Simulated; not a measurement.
## Electronic structure of C2H7FOSi (SMILES CC[SiH](O)F) in real space

The calculation's input:

```
crystal:
  periodic: [false, false, false]
  atoms:
    - {symbol: C, position_ang: [0.569072, 0.494026, 1.371305]}
    - {symbol: C, position_ang: [0.278007, 0.780787, -0.100722]}
    - {symbol: Si, position_ang: [-0.848752, -0.467175, -0.888984]}
    - {symbol: O, position_ang: [-0.245478, -1.987147, -0.861279]}
    - {symbol: F, position_ang: [-1.086308, -0.007809, -2.404990]}
    - {symbol: H, position_ang: [1.220191, 1.255352, 1.806657]}
    - {symbol: H, position_ang: [1.058538, -0.474086, 1.501029]}
    - {symbol: H, position_ang: [-0.349590, 0.472545, 1.963494]}
    - {symbol: H, position_ang: [1.209139, 0.822070, -0.678654]}
    - {symbol: H, position_ang: [-0.184547, 1.767655, -0.216822]}
    - {symbol: H, position_ang: [-2.169435, -0.564742, -0.231502]}
    - {symbol: H, position_ang: [0.626166, -2.146677, -1.225431]}
basis:
  gaussian: {orbitals: def2-TZVPP}
hamiltonian: {xc: pbe0, dispersion: d4}
output: {orbitals: {seedname: orbitals}}
```

Run with:

```sh
dft run in.yaml --threads 4 --pin off --events-out ev --progress --plain --max-ram 10444MiB
```

Geometry: PBE0-D4/def2-TZVP.

Theory: RKS PBE0-D4/def2-TZVPP.

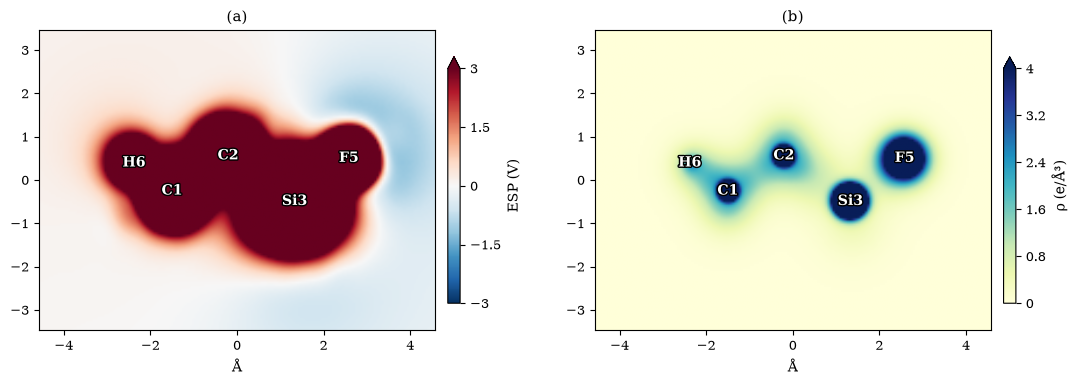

Figure 1. (a) electrostatic potential; (b) total electron density on the plane of atoms C2, C1 and H6.

Read the bonding off the picture.

Answer.
- The section cuts through C, Si, F and H sites.
- C–C (1.53 Å): the density is about 1.6 e/Å³ at the midpoint.
- Si–F (1.60 Å): ρ is about 1.1 e/Å³ halfway.
- C–Si (1.86 Å): ρ at the midpoint is about 1 e/Å³.
- C–H (1.09 Å): ρ is about 2 e/Å³ halfway.
- In this plane, outside the dense part of the molecule, the potential is most negative (−1.2 V) near F5.

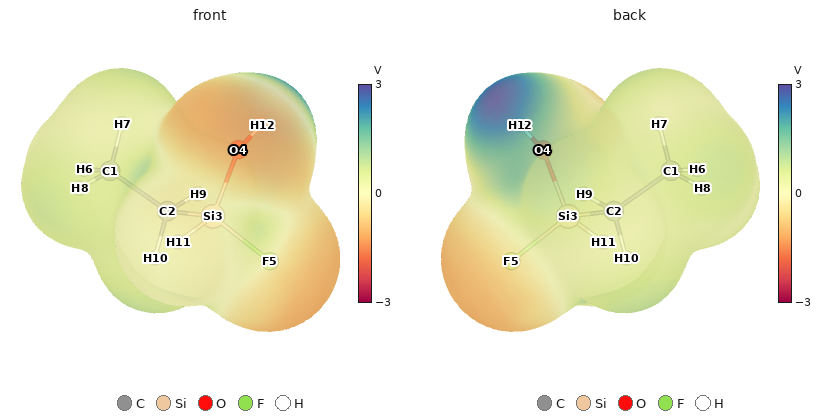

Figure 2. The molecular electrostatic potential painted on the density surface at 0.002 e/bohr³, seen from the front and from behind; red is negative and blue positive.

Describe the electrostatic potential map.

Answer. The most negative region (about −1.3 V) lies over O4, the most positive (about +2.8 V) over H12. O4 is a likely acceptor of a hydrogen bond.

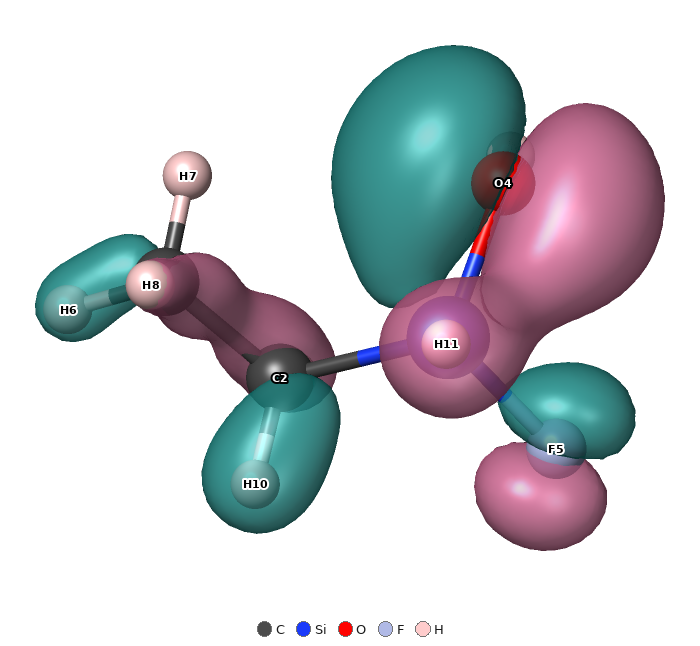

Figure 3. The HOMO−1 at ±0.08 Å⁻³ᐟ² (teal and pink are the two phases), seen across its widest extent.

Where does this orbital lie, and at what energy?

Answer. It lies mainly on O4 (about 70 %) and F5 (about 5 %); largely a lone pair of O4. Its energy is −9.81 eV.

The PBE0-D4/def2-TZVPP single point behind this (12 atoms in its input) took 3.1 s of wall time on 4 threads of Arm Neoverse V1. The host was shared, and the program was a development build.
